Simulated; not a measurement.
C2H10N2OZr

```tsv
atom	x (Å)	y (Å)	z (Å)
Zr	-0.1202	-0.3049	-0.5456
C	0.2242	1.4638	1.0586
O	0.0378	-2.1733	0.0724
C	0.3075	-1.5296	1.2817
H	0.2934	0.0606	1.2823
N	1.3657	0.0467	-1.9161
N	-2.0585	0.0123	-1.1399
H	0.4725	1.5741	2.1171
H	-0.7410	1.9589	0.9097
H	1.0019	1.9918	0.4971
H	-0.4410	-1.7226	2.0576
H	1.3211	-1.7072	1.6564
H	1.4109	0.7705	-2.6210
H	2.1652	-0.5606	-2.0429
H	-2.8232	-0.6092	-0.9093
H	-2.4163	0.7285	-1.7580
```

A transition-state structure; geometry: PBE0-D4/def2-TZVP; core potentials replace the inner electrons of Zr.

These are results of RKS PBE0-D4/def2-TZVPP, not measurements.

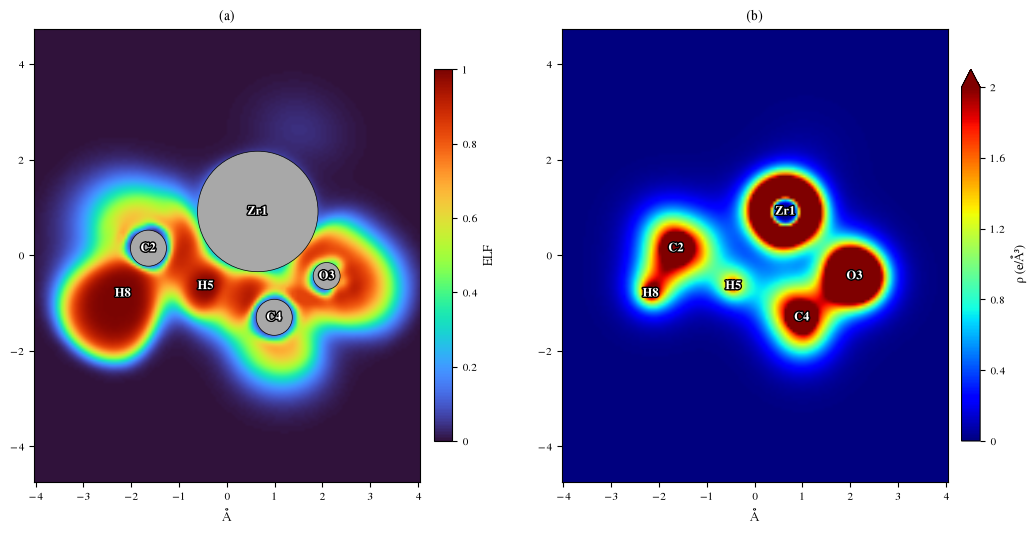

Figure 1. (a) ELF; (b) electron density on the plane of atoms C2, Zr1 and C4. Grey discs cover the atomic cores in the ELF map.

### Interpret the plot.

The plane passes through Zr, C, O and H nuclei. C–O (1.40 Å): ρ at the midpoint is about 2.1 e/Å³, with its minimum of 1.8 e/Å³ about 0.5 Å from C; the ELF peaks at about 0.85 between the atoms (a shared but strongly polarised pair). Zr–O (1.97 Å): ρ is about 0.92 e/Å³ halfway; the ELF peaks at about 0.85 in the valence shell of O, 0.5 Å from its nucleus, and drops to about 0.25 between the two atoms. C–Zr (2.24 Å): ρ at the midpoint is about 0.56 e/Å³; the ELF peaks at about 0.70 in the valence shell of C, 0.7 Å from its nucleus, and is about 0.20 at the midpoint. C–Zr (2.41 Å): the density is about 0.43 e/Å³ at the midpoint; the ELF peaks at about 0.85 in the valence shell of C, 0.8 Å from its nucleus, and is about 0.30 at the midpoint. C–H (1.09 Å): ρ at the midpoint is about 2 e/Å³; the ELF climbs to about 1 towards the hydrogen, as it does in any bond to H; a covalent bond by its length.

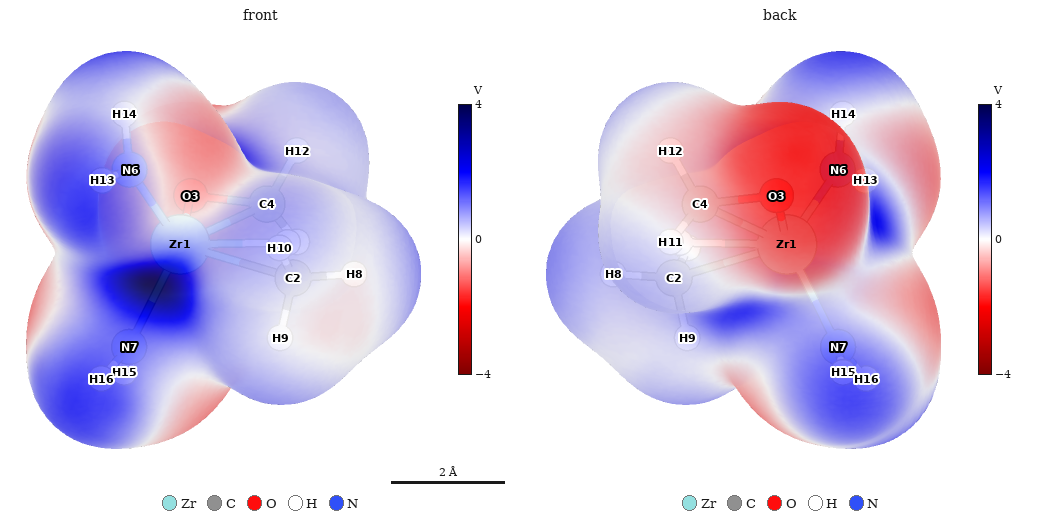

Figure 2. The molecular electrostatic potential painted on the density surface at 0.002 e/bohr³, seen from the front and from behind; the colour scale runs from red (negative) to blue (positive).

### Where is the surface potential most negative and most positive?

The most negative region (about −1.8 V) lies over O3, the most positive (about +3.2 V) over Zr1. O3 is a likely acceptor of a hydrogen bond.

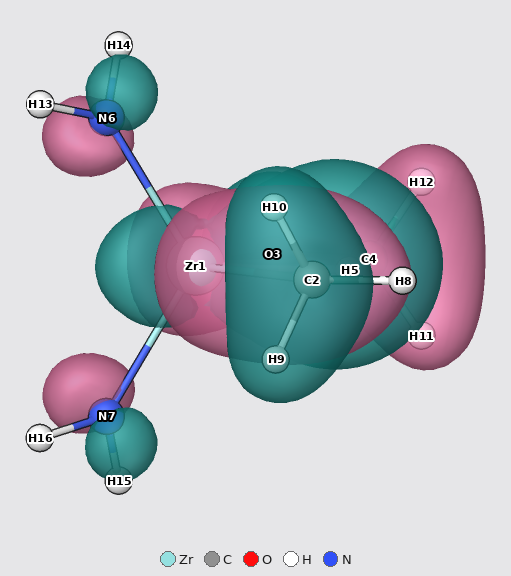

Figure 3. The HOMO at ±0.08 Å⁻³ᐟ² (teal and pink are the two phases), seen across its widest extent.

### Describe this orbital and give its energy.

It lies mainly on C4 (about 25 %), Zr1 (about 20 %), C2 (about 20 %) and O3 (about 20 %). Its energy is −6.04 eV.

Run time: the PBE0-D4/def2-TZVPP run behind this (16 atoms in its input) took 17 s of wall time on one NVIDIA H100 GPU, with 2 threads (processor not recorded). Launch command: `dft run in.yaml --threads 2 --pin off --events-out ev --progress --plain --max-ram 32768MiB --backend cuda --devices 0, --max-vram 18GiB`. The GPU was shared, and the program was a development build.
